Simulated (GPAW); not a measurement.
## InSe (GaSe-type monolayer): changed settings of a GW run in GPAW

What do changed inputs do to GW on InSe (GaSe-type monolayer)?

Main program and level: GPAW 26.7.0; PBE and many-body steps on it, plane waves.

**1. The structure**

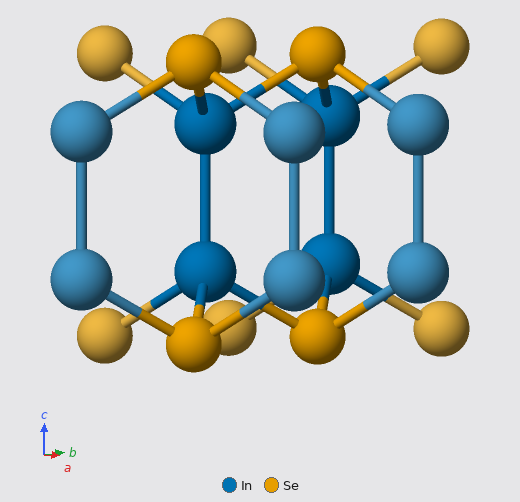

The cell as given, from the side, with the c axis up (indium blue, selenium orange). 1×2×1 cells are drawn. Some periodic images of atoms are drawn too.

The cell holds 4 atoms: 2 In and 2 Se. Its edges and angles: a = 4.068 Å, b = 4.068 Å, c = 16.000 Å, α = 90.0°, β = 90.0°, γ = 120.0°. Vacuum lies along c.

Structure file:

```
In Se
1.0
     4.06792    0.00000    0.00000
    -2.03396    3.52293    0.00000
     0.00000    0.00000   16.00000
In Se
2 2
Direct
  0.33333 0.66667 0.58804
  0.33333 0.66667 0.41196
  0.66667 0.33333 0.66804
  0.66667 0.33333 0.33196
```

The structure was relaxed with PBE. The runs that relaxed it are not among those shown.

**2. Base**

This step: GPAW 26.7.0; G0W0 on PBE, plane waves, PAW.

Now the one-shot GW correction: screening in the RPA, then the self-energy of the levels asked for.

run.py

```python
import json
import numpy as np
from gpaw.mpi import world
from gpaw.response.g0w0 import G0W0

gw = G0W0('full.gpw',
    filename='gw',
    kpts=[0, 1],
    bands=(17, 21),
    ecut=24,
    nbands=61,
    truncation='2D',
    integrate_gamma='sphere',
    q0_correction=True,
    frequencies={'type': 'nonlinear', 'domega0': 0.15, 'omega2': 15.0},
    eta=0.1,
    nblocksmax=True)
gw.calculate()
res = {mode: {k: v for k, v in r.items() if k != 'sigma_eskwn'}
       for mode, r in gw.all_results.items()}

if world.rank == 0:
    with open('result.json', 'w') as f:
        json.dump(res, f, default=lambda x: x.tolist())
```

On the command line:

```
$ mpirun -n 16 gpaw python run.py
```

Numbers of over 12 decimals in the logs are rounded to 6 here.

The program printed:

```text
Using integrator: PointIntegrator
NonLinearFrequencyDescriptor(from 0.000 to 34.053 eV, 118 points)
Nonperiodic BCs:  [False False  True]
Using integrator: PointIntegrator
NonLinearFrequencyDescriptor(from 0.000 to 34.053 eV, 118 points)
Nonperiodic BCs:  [False False  True]
Applying analytical 2D correction to W:
    Evaluating Gamma point contribution to W on a 17x17x1 grid
  ___  _ _ _
 |   || | | |
 | | || | | |
 |__ ||_____|
 |___|

BZ k-points: Symmetries present (total): 12

  [... matrices ...]
81 k-points: 9 x 9 x 1 Monkhorst-Pack grid
12 k-points in the irreducible part of the Brillouin zone
       k-points in crystal coordinates                weights
   0:     0.00000000    0.00000000    0.00000000          1/81
   1:     0.11111111    0.00000000    0.00000000          6/81
   2:     0.22222222   -0.11111111    0.00000000          6/81
   3:     0.22222222    0.00000000    0.00000000          6/81
   4:     0.33333333   -0.11111111    0.00000000         12/81
   5:     0.33333333    0.00000000    0.00000000          6/81
   6:     0.33333333    0.33333333    0.00000000          2/81
   7:     0.44444444   -0.22222222    0.00000000          6/81
   8:     0.44444444   -0.11111111    0.00000000         12/81
   9:     0.44444444    0.00000000    0.00000000          6/81
          ...
  11:     0.44444444    0.44444444    0.00000000          6/81

Distributing spins, k-points and bands (1 x 2 x 4) over 2 processes
Number of blocks: 8

Quasi particle states:
k-points (IBZ indices): [0, 1]
Band range: (17, 21)
  [... matrices ...]
Computational parameters:
Plane wave cut-off: 24 eV
Number of bands: 61
Coulomb cutoff: 2D
Broadening: 0.1 eV

fxc modes: GW
Kernel: RPA
Using full-frequency real axis integration
Summing all q:

Calculating screened Coulomb potential
2D Coulomb truncation
NonLinearFrequencyDescriptor(from 0.000 to 34.053 eV, 118 points)
Removing empty qpoint cache files...

Calculating chi0 body with:
    Ground state adapter containing:
    Number of spins: 1
    Number of kpoints: 81
    Number of irreducible kpoints: 12
    Number of completely occupied states: 19
    Number of partially occupied states: 19
    Occupied states memory: 9.27734375 M / cpu

    Linear response parametrization:
    q_c: [0.0, 0.0, 0.0]
    Number of frequency points: 118
    Planewave cutoff: 24.0
    Number of bands: 61
    Number of planewaves: 67
    Broadening (eta): 0.1
    comm.size: 16
    kncomm.size: 2
    blockcomm.size: 8

    Memory estimate of potentially large arrays:
        chi0_wGG: 1.010326 M / cpu
Integrating chi0 body.

Symmetries of q_c:
    Direct symmetries (Uq -> q): 12
    Indirect symmetries (TUq -> q): 12
In total 24 allowed symmetries.

  [... matrices ...]
12 groups of equivalent kpoints. 85.185185% reduction.

Integral kind: spectral function
Integrating chi0 head and wings.

Symmetries of q_c:
    Direct symmetries (Uq -> q): 12
    Indirect symmetries (TUq -> q): 12
In total 24 allowed symmetries.

  [... matrices ...]
12 groups of equivalent kpoints. 85.185185% reduction.

Integral kind: spectral function wings

Calculating chi0 body with:
    Ground state adapter containing:
    Number of spins: 1
    Number of kpoints: 81
    Number of irreducible kpoints: 12
    Number of completely occupied states: 19
    Number of partially occupied states: 19
    Occupied states memory: 9.27734375 M / cpu

[... the further q-points ...]

Results:
f:      Occupation numbers
eps:     KS-eigenvalues [eV]
vxc:     KS vxc [eV]
exx:     Exact exchange [eV]
sigma:   Self-energies [eV]
dsigma:  Self-energy derivatives
Z:       Renormalization factors
qp:      QP-energies [eV]

k-point 0 (0): (0.000, 0.000, 0.000)                GW
band       f     eps     vxc     exx   sigma  dsigma       Z      qp
                                                                   GW
  17   1.000  -1.375 -15.545 -17.772   2.206  -0.330   0.752  -1.390
  18   1.000  -0.955 -13.315 -15.309   1.747  -0.327   0.754  -1.141
  19   0.000   0.570 -13.223 -10.022  -1.630  -0.274   0.785   1.803
  20   0.000   1.776 -11.982  -8.118  -2.252  -0.264   0.791   3.052

k-point 1 (1): (0.111, 0.000, 0.000)                GW
band       f     eps     vxc     exx   sigma  dsigma       Z      qp
                                                                   GW
  17   1.000  -1.502 -15.385 -17.676   2.236  -0.335   0.749  -1.543
  18   1.000  -0.893 -13.480 -15.465   1.777  -0.319   0.758  -1.051
  19   0.000   1.133 -14.023 -10.630  -1.638  -0.283   0.779   2.500
  20   0.000   2.350 -12.484  -8.444  -2.310  -0.282   0.780   3.699
```

Wall time 41 s (16 MPI ranks of Arm Neoverse V2, shared host); peak memory 6.6 GiB.

Numbers from this step:

```yaml
g0w0_gap_on_the_points_computed: 2.854 eV
least_direct_g0w0_gap_on_the_computed_points: 2.944 eV
z_at_the_valence_top: 0.7581
z_at_the_conduction_bottom: 0.7852
starting_gap_on_the_mesh: 1.463 eV
k_of_the_valence_top: 0.1111, 0, 0
k_of_the_conduction_bottom: 0, 0, 0
```

The gap on the mesh goes from 1.46 eV to 2.85 eV, a correction of +1.39 eV.

**3. Correction for sheets without truncation**

run.py, as its differences from that of step 2:

```diff
@@ -9,5 +9,4 @@
     bands=(17, 21),
-    ecut=24,
-    nbands=61,
-    truncation='2D',
+    ecut=32,
+    nbands=94,
     integrate_gamma='sphere',
```

On the command line:

```
$ mpirun -n 16 gpaw python run.py
```

The program printed:

```text
Using integrator: PointIntegrator
NonLinearFrequencyDescriptor(from 0.000 to 42.962 eV, 132 points)
Nonperiodic BCs:  [False False  True]
Using integrator: PointIntegrator
NonLinearFrequencyDescriptor(from 0.000 to 42.962 eV, 132 points)
Nonperiodic BCs:  [False False  True]

--- the script ended with ---
AssertionError
```

Elapsed: 12 s, on 16 MPI ranks; peak memory 3.1 GiB.

The run stopped with an error after 12 s.

The fault put into this input: correction for sheets without truncation.

**4. The runs together**

Times are wall times on 16 MPI ranks of Arm Neoverse V2, shared host, good to a factor of about two.

```csv
run,mesh,bands,screening cutoff (eV),DFT gap (eV),gap on the mesh (eV),direct (eV),time
base,9×9×1,61,24,1.463,2.854,2.944,41 s
```

**5. Outcome**

```yaml
base: 2.854 eV
known_limits: not at the basis limit; no spin-orbit coupling
```

Bands and cutoff are finite, so the gap is not at the basis limit. The miss can reach some tenths of an eV and take either sign; the mesh is an error of its own. These stock PAW sets were not made for GW; the filled d or f shell of Se lies in the frozen core, which bears on start and correction. In the G0W0 run levels were corrected at 2 k points alone, so a gap called «on the mesh» is the least over those, and an edge elsewhere would be missed. Mesh or cutoff lie under what a gap needs, so these runs test behaviour and cost; their gaps are not to be quoted. The many-body steps are scalar-relativistic: spin-orbit coupling is not in them.

[Paths, hosts, dates, memory and timing lines, banners, echoed tables and standing remarks are left out of the program output.]

[Logs are printed without paths, hosts, clocks, repeated set-up lines and the standing remarks that a program may print on its own settings, such as how far it seeks lower states.]

[Runs of the session that timed out or met a known fault of the program may be left out.]

[Hosts, paths, dates, database ids (printed as entryN), source tags and the programs' standing remarks are cut or masked in the printed files.]
